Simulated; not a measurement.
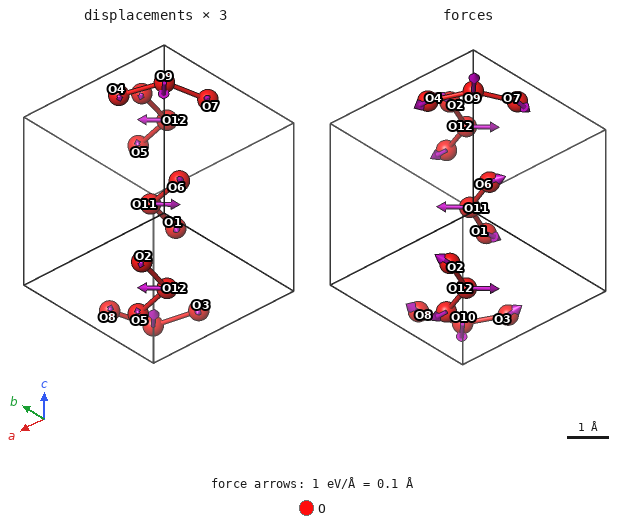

Left: crystalline O (set up in P4_12_12) in its unrelaxed database cell, with purple arrows for the displacements applied to it (without the part that the change of the cell carries along). Right: the displaced structure with the computed forces. Besides, the cell is strained by −3.9 % along c and +2.1 % across it (volume +0.1 %). Style: ball-and-stick. Shown: the cell of the calculation, from a free direction.

Level of theory: DFT PBEsol, scalar-relativistic, plane waves, PAW. (plane-wave cutoff 420 eV; k-point mesh 6 × 6 × 6; occupations gaussian; smearing width 0.02 eV; no spin polarisation)

> How do the forces relate to the distortion?

Atoms are displaced by up to 0.25 Å (root mean square over those that move 0.15 Å) relative to the cell: O12 0.25 Å along [1 1 0]. No relaxation follows. Energy change: +300 meV per atom. Pressure: 13.4 GPa before, 38.8 GPa after. The principal stresses (compression positive) are 23.1 GPa along c and 46.6 GPa across it. The largest forces, 8.3 eV/Å, act on O9, O10, O11 and O12; on O12 it points along [−1 −1 0]. The forces mostly point back along the displacements (cosine −0.72). The gap on the k-mesh: 0.77 eV before, 0.55 eV after. Near-neighbour distances before and after: O–O 1.288 → 1.193 Å. The space group stays P4_12_12 (No. 92).

Of two timed runs behind this (PBEsol single point; inputs of 12 atoms), the shorter took 22 s of wall time and the longer 24 s, on 2 threads of Arm Neoverse N1. Launch command: `dft run input.yaml --threads 2 --pin off --max-ram 3584MiB --backend cpu --events-out ev --progress --plain --runs-dir out`. The hosts were shared with other jobs. The program was a development build.
